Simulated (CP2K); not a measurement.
# Reading g(r): 70SiO₂–30Na₂O (mol %) glass

A 70SiO₂–30Na₂O (mol %) glass at 2.45 g/cm³. 90 atoms were melted at 4000 K with the pair potential of Pedone and co-workers (2006) and cooled to 300 K at 60 K/ps. After that cell and atoms were relaxed with PBE in CP2K. g(r) compares the number of pairs at each distance with that of a uniform spread of atoms, here smoothed by 0.07 Å.

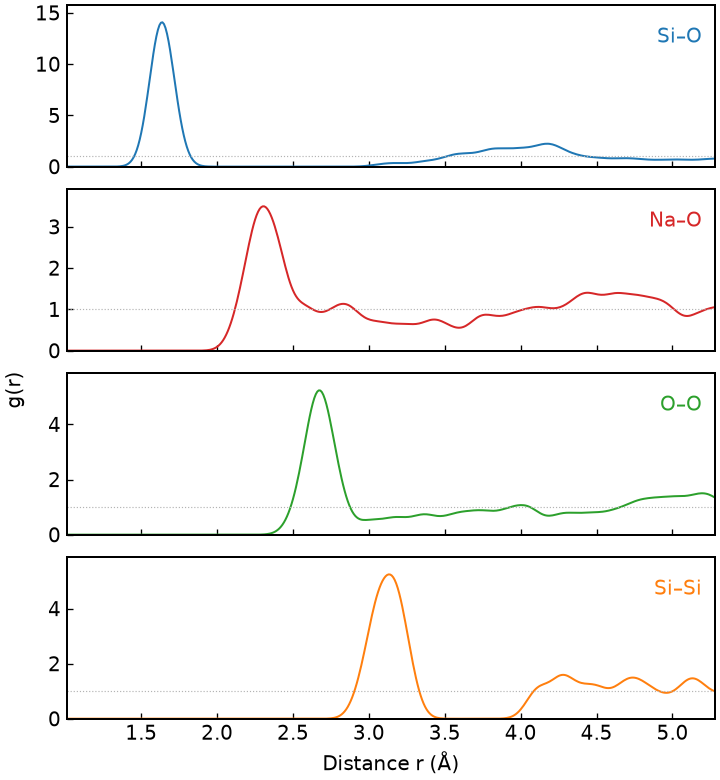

**Which pair of atoms stands closest, and where is its first peak?** Si–O, at 1.64 Å.

**How many O neighbours has a Si atom, and does the number depend on a cutoff?** The Si–O bonds average 1.65 Å, with a spread of 0.04 Å, and no Si–O pair lies between 1.76 and 3.05 Å, so neighbours can be counted without a choice of cutoff: every Si atom has four.

Unless a measurement is named, the values are calculated.

Cost of the run (CP2K, relaxation, PBE, Na6Si7O17, 90 atoms, k-mesh 1×1×1, basis DZVP-MOLOPT-SR-GTH): 32 min of wall time on 4 MPI ranks of Arm Neoverse V2, shared host.
